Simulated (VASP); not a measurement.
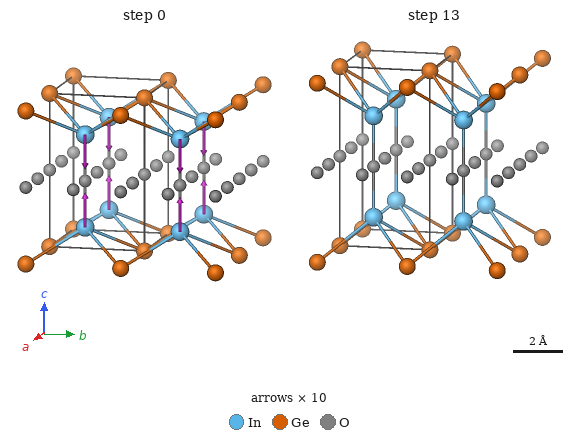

The structure of solid In2GeO4 (a generated structure, set up in P-4m2) before (left) and after (right) a relaxation, at one scale. The purple arrows give the displacements (the part carried along by the change of the cell is left out), magnified 10 times.

A ball-and-stick model of the cell of the calculation, repeated 2 × 2 × 1 with one cell outlined, seen slightly off an axis.

The run lets cell and atoms move.

Theory: Kohn-Sham DFT of a periodic cell, PBE, VASP PAW PBE potentials, recommended in VASP.

The input:
```
  PREC = Normal
  ENCUT = 520
  EDIFF = 1E-4
  ISMEAR = 0
  SIGMA = 0.15
  LREAL = F
  LASPH = T
  NELM = 60
  ALGO = Fast
  ISIF = 3
  LWAVE = F
  LCHARG = F
  GGA = PE
  IBRION = 2
  NSW = 24
  EDIFFG = -0.08
```

Launched with:
```bash
cat potpaw_PBE.64/In_d/POTCAR potpaw_PBE.64/Ge_d/POTCAR potpaw_PBE.64/O/POTCAR > POTCAR
mpirun -np 1 vasp_std > vasp.out
```

Describe what moved and what it gained.

Answer. The largest moves relative to the cell, 0.15 Å, are those of In atoms. O and Ge stay in place. The drawn cell changes as follows: a = b 4.059 → 3.852 Å (−5.1 %), c 6.467 → 7.563 Å (+16.9 %); the volume changes by +5.3 %. Among the contacts that change: In–In 2.552 → 3.279 Å, In–O 1.957 → 2.142 Å, Ge–In 3.141 → 3.179 Å. Bond angles that change, for instance: Ge–In–Ge 132.1° → 117.9°, Ge–In–O 114.0° → 121.0°, Ge–In–Ge 80.5° → 74.6°. The space group stays P4/mmm (No. 123). Over 13 geometry steps the energy falls by 146 meV per atom. Largest force component: 0.42 eV/Å at the start, 0.046 eV/Å at the end. The pressure goes from 4.86 to −0.62 GPa.

The PBE cell relaxation behind this (7 atoms in its input) took 2.8 min of wall time on one MPI rank of Intel Xeon Platinum 8375C (Ice Lake). The host was shared, so the time is rough.
